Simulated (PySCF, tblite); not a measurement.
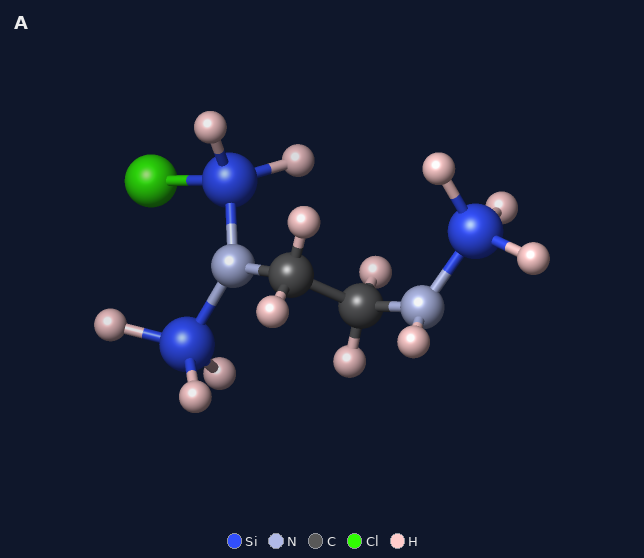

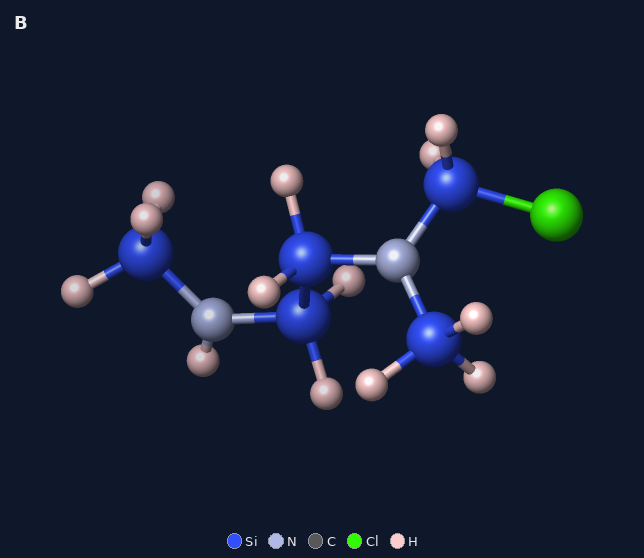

Two related species, optimised with GFN2-xTB; properties computed with PySCF 2.14.0. Both: charge 0, singlet.

Question. Identify both.

Answer. A is C2H13ClN2Si3 ([SiH3]NCCN([SiH3])[SiH2]Cl), B is ClH13N2Si5 ([SiH3]N[SiH2][SiH2]N([SiH3])[SiH2]Cl).

Compare them. With PBE0/pcSseg-1: dipole moment (D), HOMO–LUMO gap (eV), HOMO energy (Kohn–Sham orbital) (eV), shielding of Cl (ppm), Hirshfeld charge of Cl (e), IAO charge of Cl (e). With GFN2-xTB: mean Cl–Si length (Å).

```json
{"quantity": "dipole moment (D)", "A": "1.85", "B": "1.91"}
{"quantity": "HOMO–LUMO gap (eV)", "A": "6.85", "B": "6.22"}
{"quantity": "HOMO energy (Kohn–Sham orbital) (eV)", "A": "−6.66", "B": "−7.20"}
{"quantity": "shielding of Cl (ppm)", "A": "968.9", "B": "946.9"}
{"quantity": "Hirshfeld charge of Cl (e)", "A": "−0.09", "B": "−0.09"}
{"quantity": "IAO charge of Cl (e)", "A": "−0.30", "B": "−0.30"}
{"quantity": "mean Cl–Si length (Å)", "A": "2.000", "B": "2.004"}
```

Each is one conformer, and GFN2-xTB frequency runs at these geometries show minima.

The geometry is semi-empirical. Around Si such bond lengths and angles can be off by a tenth of an ångström or more and by several degrees, and values that hang on the shape move with them.

Wall-clock times with 21 atoms in the input: PBE0/pcSseg-1 NMR shielding in PySCF (2 runs), 54 to 89 s each. They ran on one thread of Arm Neoverse V1. The times give a sense of scale. The hosts were shared with other jobs, which can slow a run.
